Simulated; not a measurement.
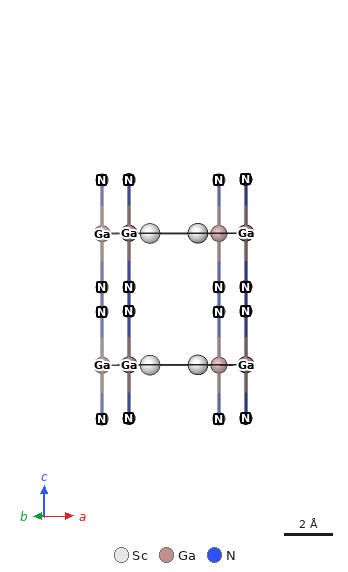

This is the input geometry for a relaxation of solid Sc₂GaN₂ (a generated structure, set up in P6/mmm) (coarse preliminary run). A ball-and-stick model of the cell of the calculation, seen from a free direction.

All numbers below come from DFT PBE, scalar-relativistic, plane waves, PAW.

Input
```yaml
crystal:
  lattice:
    - [5.11905342, 0.0, 0.0]
    - [-2.55952671, 4.43323031, 0.0]
    - [0.0, 0.0, 5.51250442]
  atoms:
    - { symbol: Sc, position: [0.33333333, 0.66666667, 0.0] }
    - { symbol: Sc, position: [0.66666667, 0.33333333, 0.0] }
    - { symbol: Ga, position: [0.0, 0.0, 0.0] }
    - { symbol: "N", position: [0.0, 0.0, 0.59298873], spin: 1.0 }
    - { symbol: "N", position: [0.0, 0.0, 0.40701127], spin: 1.0 }
basis:
  ecutwfc: 420
kpoints:
  mp_grid: { grid: [6, 6, 4] }
hamiltonian:
  xc: pbe
scf:
  occupations: { method: gaussian, width: 0.1 }
  lower_state_search: "off"
output:
  forces: true
  stress: true
  eigenvalues: true
  populations: true
magnetization:
  spin_polarized: true
relax:
  adjacent_minimum: "off"
  f_tol: 0.04
  max_steps: 70
  cell: { stress_tol: 0.4 }
```

Command:
```bash
dft run input.yaml --threads 1 --pin off --max-ram 2560MiB --backend cpu --events-out ev --progress --plain --runs-dir out
```

> Where does the relaxation end?

After 22 accepted moves (26 points after the start) the energy has fallen by 392 meV per atom. The largest force component goes from 16 to 0.037 eV/Å. Pressure: 10.71 GPa at the start and 0.10 GPa at the end. The SCF was repeated 4 times at an unchanged geometry on a basis and grid sized afresh for the cell, which shifted the energy by 36.9 meV per atom at most. The largest moves relative to the cell, 0.35 Å, are those of N4 and N5. N4 goes along −c. Sc and Ga stay in place. Cell: a = b 5.119 → 5.015 Å (−2.0 %), c 5.513 → 9.728 Å (+76.5 %). Volume +69.3 %. Near-neighbour distances that change, for instance: Ga3–N4 2.244 → 4.313 Å, N4–N5 1.025 → 1.102 Å, Sc1–Ga3 2.955 → 2.895 Å, Sc1–Sc2 2.955 → 2.895 Å. Near contacts open, among them: Ga3–N4 (2.24 → 4.31 Å), Ga3–N5 (2.24 → 4.31 Å). The space group stays P6/mmm (No. 191). The run may lie on a higher electronic state than the lowest, so the end point isn't shown to be the ground-state structure. The run took 4.9 min on 1 thread of Intel(R) Xeon(R) Gold 6455B (Sapphire Rapids) (shared host), peak memory 0.72 GiB.

Step by step:

```csv
step,"E − E(0), meV/atom","largest force component, eV/Å","pressure, GPa","volume, Å³/atom",note
0,0.00,16.2546,10.71,25.020,
1,-191.82,0.6350,0.55,26.946,
2,-207.08,0.6982,0.38,27.385,
3,-216.95,0.0936,0.30,28.397,
4,-217.82,0.2286,0.15,28.871,
5,-217.83,0.0471,0.02,28.982,
6,-217.83,0.0009,0.00,28.989,
7,-232.88,0.0727,0.67,28.989,"same geometry, new basis"
8,-242.33,0.3821,0.77,30.116,
9,-250.18,0.2732,0.44,31.456,
10,-260.71,0.2795,0.16,32.567,
11,-281.35,1.8336,1.02,33.006,
12,-292.66,0.6551,-0.02,33.485,
13,-292.91,0.0665,0.04,33.719,
14,-292.76,0.0022,-0.01,33.818,
15,-329.67,0.3821,1.08,33.818,"same geometry, new basis"
16,-345.52,0.4900,0.97,34.795,
17,-357.17,0.0829,0.42,36.162,
18,-364.17,0.4834,0.44,37.121,
19,-366.49,0.4124,-0.09,38.247,
20,-366.55,0.0125,0.00,38.382,
21,-378.58,0.1208,0.42,38.382,"same geometry, new basis"
22,-383.37,0.2337,0.33,39.604,
23,-386.10,0.2341,0.20,40.859,
24,-386.77,0.2006,0.10,42.049,
25,-386.58,0.0131,0.01,42.371,
26,-392.44,0.0368,0.10,42.371,"same geometry, new basis"
```

The structure at the end:

```
Sc Ga N
1.0
     5.01480    0.00000    0.00000
    -2.50740    4.34295    0.00000
     0.00000    0.00000    9.72750
Sc Ga N
2 1 2
Direct
  0.33333 0.66667 0.00000
  0.66667 0.33333 0.00000
  0.00000 0.00000 0.00000
  0.00000 0.00000 0.55666
  0.00000 0.00000 0.44334
```

The end point in the same view:

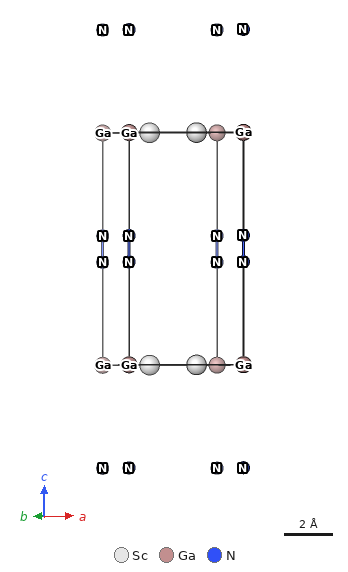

Limits of the set-up: without a dispersion correction the spacing of layers or molecules that only dispersion holds together is unreliable.
